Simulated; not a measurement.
# Phonon dispersion of TiSi

TiSi, cubic, space group Fm3̄m (No. 225), with a = 5.037 Å. The phonons were computed with PBEsol by density-functional perturbation theory on 4 × 4 × 4 wavevectors (a plane-wave cutoff of 420 eV and 12 × 12 × 12 k-points), at the computed lattice constants. Acoustic and optical branches have colours of their own. The density of states beside it is slightly smoothed.

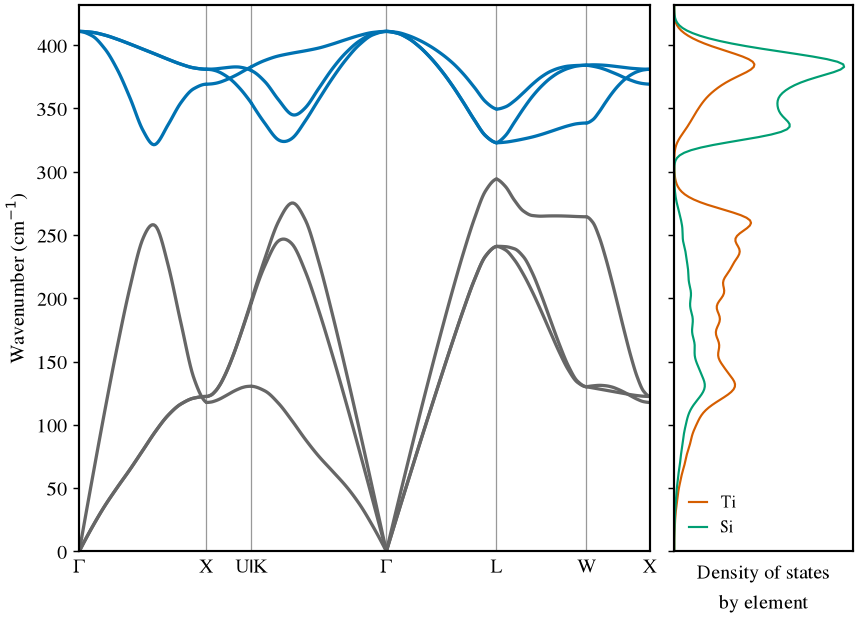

**What do the slopes of the acoustic branches at Γ tell?** The slopes of the acoustic branches next to Γ give speeds of sound towards X of 2.8 km/s for the two transverse waves and 8.5 km/s for the longitudinal one.

**What is the widest gap in the spectrum on these lines?** It runs from 294 to 322 cm⁻¹, with three branches below it.

**Which of the acoustic branches coincide along a line from Γ?** Along Γ–L, for example, the two lowest branches coincide: they are the transverse acoustic pair, which reaches 241 cm⁻¹ at L.

**What is the highest frequency on the path, in cm⁻¹ and in THz?** 411 cm⁻¹, which is 12.32 THz.

Under the gap Ti carries about 75 % of the kinetic energy, over it Si carries about 75 %.

This is a hypothetical crystal: its structure was drawn up for calculations, not measured.

Cost of the run (DFPT phonons, PBEsol, TiSi, 2 atoms, k-mesh 12×12×12, cutoff 420 eV, q-mesh 4×4×4): 97 s of wall time on 4 threads of Arm Neoverse V2, shared host.
